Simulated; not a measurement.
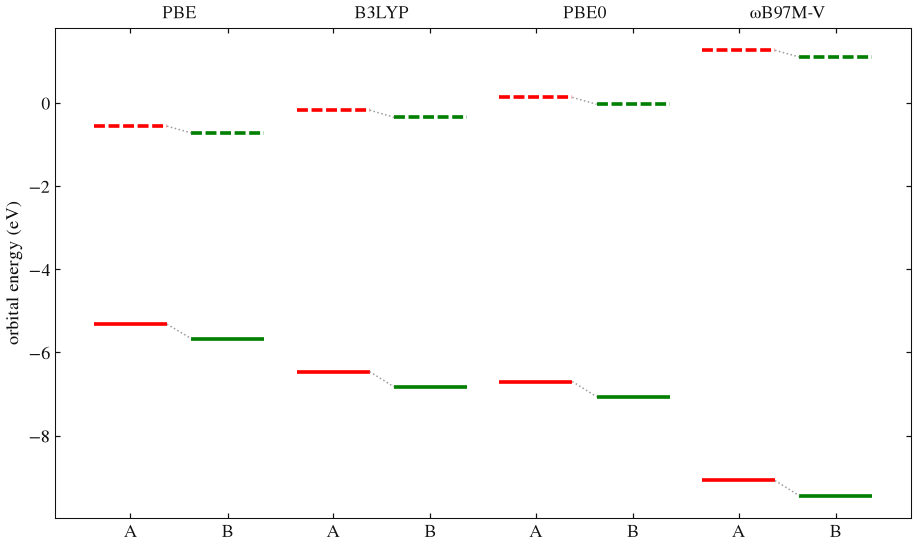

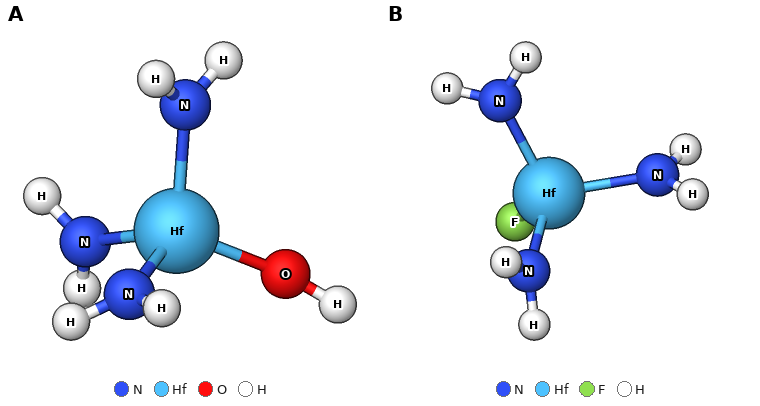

One change: A, HfN₃H₇O (SMILES [NH2][Hf]([NH2])([NH2])[OH]), becomes B, HfN₃H₆F (SMILES [NH2][Hf]([NH2])([NH2])[F]). OH on Hf is replaced by F. HOMO (solid) and LUMO (dashed) computed in def2-TZVPP at PBE0-D4/def2-TZVP geometries, both minima by their frequencies, gas phase. Empty levels above zero depend strongly on the basis.

> What does the change do to HOMO and LUMO?

PBE: the HOMO falls by 0.35 eV, the LUMO falls by 0.16 eV, and the separation goes from 4.76 to 4.95 eV. B3LYP: the HOMO falls by 0.37 eV, the LUMO falls by 0.17 eV, and the separation goes from 6.29 to 6.48 eV. PBE0: the HOMO falls by 0.37 eV, the LUMO falls by 0.17 eV, and the separation goes from 6.83 to 7.03 eV. ωB97M-V: the HOMO falls by 0.37 eV, the LUMO falls by 0.16 eV, and the separation goes from 10.34 to 10.55 eV.

> Do the functionals agree on the effect?

They agree on the direction for both levels; the HOMO shift lies between −0.37 and −0.35 eV and the LUMO shift between −0.17 and −0.16 eV, while the separations themselves differ by up to 5.6 eV between functionals.

Note: core potentials past krypton; spin-orbit coupling is left out, and with Hf it can shift these values.
